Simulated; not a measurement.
## Run report: BNH₃, frequency calculation

BNH₃, multiplicity 2, SMILES B[NH], computed with HF/6-31G*, UHF.

The geometry was optimised with HF/6-31G*. Figures and captions count atoms from 1; the log counts them from 0 in places.

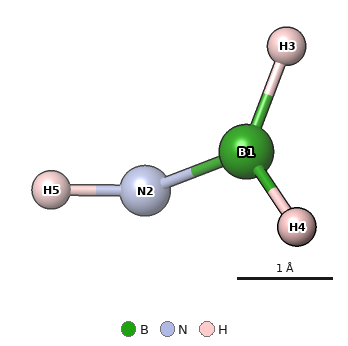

Fig. 1: The input geometry (ball-and-stick view, seen at a tilt; atoms are numbered from 1 in the order of the input).

Results in brief:

- outcome: converged
- total energy: −80.841813 hartree
- basis functions: 36
- largest force: 0.002 eV/Å
- ⟨S²⟩: 0.766
- zero-point energy: 0.032985 hartree
- dipole moment: 1.58 D
- wavenumbers, lowest and highest: 147 and 3852 cm⁻¹
- hardware: 1 thread of Arm Neoverse N1, 112 GiB of memory available, shared host
- wall time: 10 s
- peak memory: 0.082 GiB

Input file:
```yaml
crystal:
  periodic: [false, false, false]
  atoms:
    - {symbol: B, position_ang: [-0.281327, -0.388303, -0.063157]}
    - {symbol: N, position_ang: [0.822276, 0.470039, -0.068006]}
    - {symbol: H, position_ang: [-0.437031, -1.135114, 0.854244]}
    - {symbol: H, position_ang: [-0.995308, -0.428279, -1.018263]}
    - {symbol: H, position_ang: [0.941290, 1.407957, 0.253683]}
basis:
  gaussian:
    orbitals: "6-31G*"
phonons:
  temperatures: {t_min: 298.15, t_max: 298.15, t_step: 1}
hamiltonian:
  xc: hf
magnetization:
  spin_polarized: true
  initial_magnetization: 1
```

Run as:
```bash
dft run in.yaml --threads 1 --pin off --max-ram 3480MiB --events-out events.jsonl --progress --plain --runs-dir runs
```

What the program printed:
```
Functional definition: HF
  name "HF"
  exchange = exact_x
  correlation = 0
424 factors; integrals over basis functions are off by at most 3.6e-4 eV
mean field evaluation 1: about -2196.9937 eV, gradient 1.9e1 eV
mean field evaluation 2: about -2196.9933 eV, gradient 1.9e1 eV
mean field evaluation 4: about -2199.6197 eV, gradient 3.0e0 eV
mean field evaluation 8: about -2199.8179 eV, gradient 5.5e-4 eV
mean field -2199.81779428 eV, -80.8418128499 hartree, gradient 1.0e-5 eV, S^2 0.766094; 0 other end points of the search recorded, 0 dependent functions left out
the calculation of the forces begins
reference -2199.81779428 eV, -80.8418128499 hartree; 8, 7 occupied and 28, 29 virtual orbitals, 424 factors
these checks for a lower state are left out or cut short: stability, starts, cluster_reference, orbital_swaps, neighbouring_geometries, increment
424 factors; integrals over basis functions are off by at most 3.6e-4 eV
mean field evaluation 16: about -2199.8185 eV, gradient 8.7e-2 eV
mean field -2199.81767490 eV, -80.8418084626 hartree, gradient 9.0e-6 eV, S^2 0.766146; 0 other end points of the search recorded, 0 dependent functions left out
[... from here on the field's lines of each further geometry are left out, up to the last ...]
the calculation of the forces begins
reference -2199.81777682 eV, -80.8418122082 hartree; 8, 7 occupied and 28, 29 virtual orbitals, 424 factors
these checks for a lower state are left out or cut short: stability, starts, cluster_reference, orbital_swaps, neighbouring_geometries, increment
424 factors; integrals over basis functions are off by at most 3.6e-4 eV
mean field -2199.81777925 eV, -80.8418122972 hartree, gradient 8.9e-6 eV, S^2 0.766096; 0 other end points of the search recorded, 0 dependent functions left out
the calculation of the forces begins
reference -2199.81777925 eV, -80.8418122972 hartree; 8, 7 occupied and 28, 29 virtual orbitals, 424 factors
Total energy: -2199.81779428 eV, -80.8418128499 hartree
Atom 0 at    -0.281327    -0.388303    -0.063157 Å, force    -0.000821    -0.000276    -0.000474 eV/Å
Atom 1 at     0.822276     0.470039    -0.068006 Å, force     0.000685     0.001365     0.000451 eV/Å
Atom 2 at    -0.437031    -1.135114     0.854244 Å, force    -0.000073    -0.000421     0.000290 eV/Å
Atom 3 at    -0.995308    -0.428279    -1.018263 Å, force     0.000178     0.000034     0.000185 eV/Å
Atom 4 at     0.941290     1.407957     0.253683 Å, force     0.000031    -0.000702    -0.000452 eV/Å
Dipole moment:    -0.080137     0.290495     0.134406 e Å
Vibrations: 146.64 464.17 893.99 1083.07 1196.05 1389.54 2692.44 2760.52 3852.27 cm⁻¹, zero-point energy 0.897564 eV
```

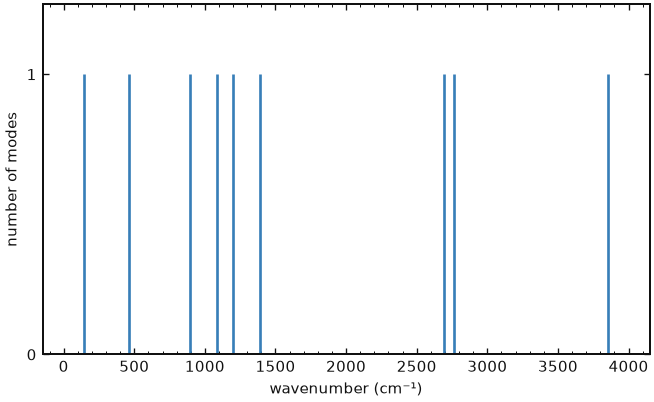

Fig. 2: Harmonic vibrational wavenumbers from the force constants; neighbouring modes closer than 17 cm⁻¹ are counted in one stick. 9 modes from 147 to 3852 cm⁻¹, none imaginary.
